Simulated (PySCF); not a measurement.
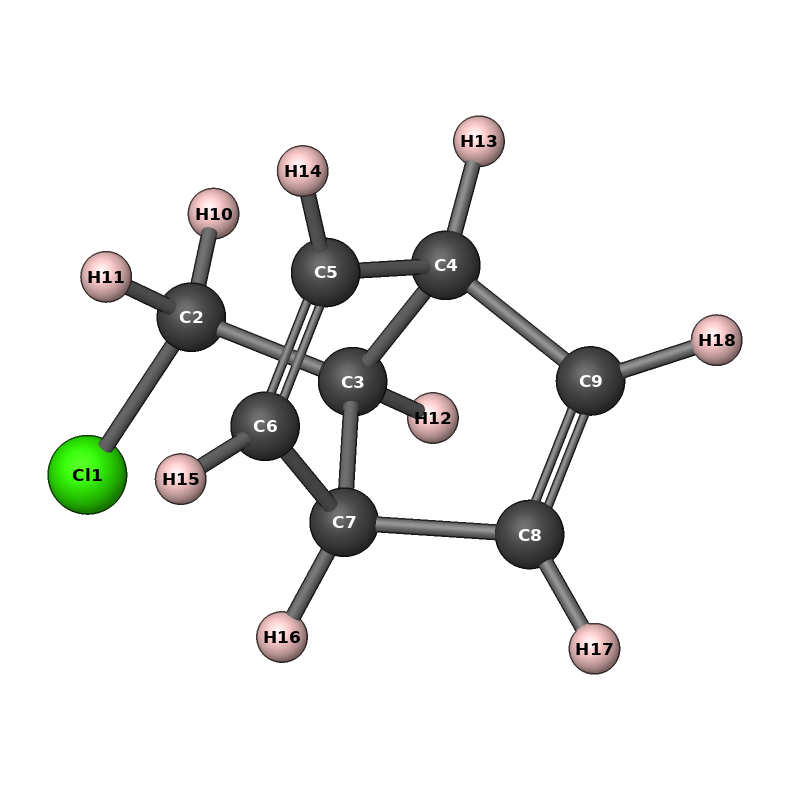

The questions are on Hirshfeld charges. Computed geometry: PBE0-D3(BJ)/def2-SVP optimisation. No frequency run is at hand to confirm it as a minimum. Method: PBE0/pcSseg-1 in acetonitrile (IEF-PCM) (PySCF 2.14.0).

List the Hirshfeld charges.

```tsv
atom	value (e)
Cl1	−0.10
C2	−0.03
C3	−0.02
C4	−0.02
C5	−0.05
C6	−0.05
C7	−0.03
C8	−0.06
C9	−0.06
H10	0.06
H11	0.04
H12	0.03
H13	0.05
H14	0.06
H15	0.06
H16	0.04
H17	0.06
H18	0.06
```

Time and hardware: the PBE0/pcSseg-1 NMR shielding run behind this (18 atoms in its input) took 72 s of wall time on one thread of Arm Neoverse N1, with a peak memory of 1 GiB. The host was shared, so the time is rough.
